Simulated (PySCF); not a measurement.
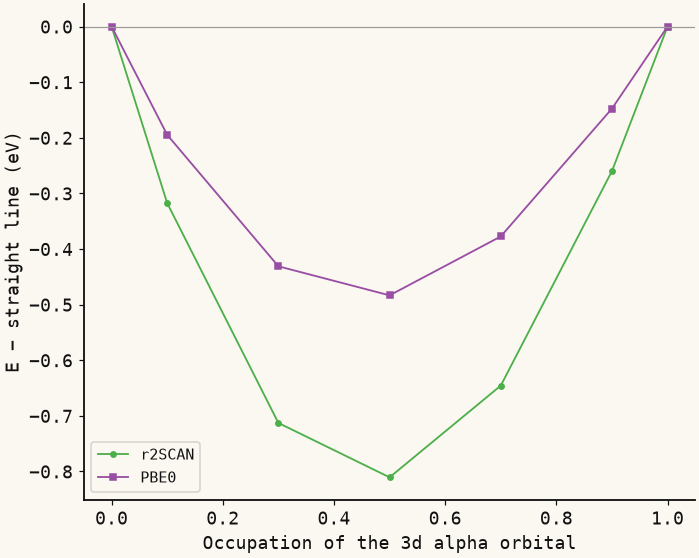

One 3d alpha orbital of V⁻ ([Ar] 3d⁴ 4s²) is emptied in steps. The plot gives the energy less the straight line between the integer ends. PySCF, aug-cc-pVTZ-DK, spin-free X2C-1e, unrestricted single determinants, no spin-orbit coupling.

What do the curves say about each method?

Answer. r2SCAN: convex (delocalisation error), largest departure −0.81 eV, removal energy 1.005 eV; PBE0: convex (delocalisation error), largest departure −0.48 eV, removal energy 0.8057 eV. The measured removal energy is 0.5250 eV. The exact energy is a straight line between whole electron numbers.

Timing: of two timed runs behind this, the shorter took 29 s of wall time and the longer 55 s, on one thread of Arm Neoverse V1. The hosts were shared, so the times are rough.
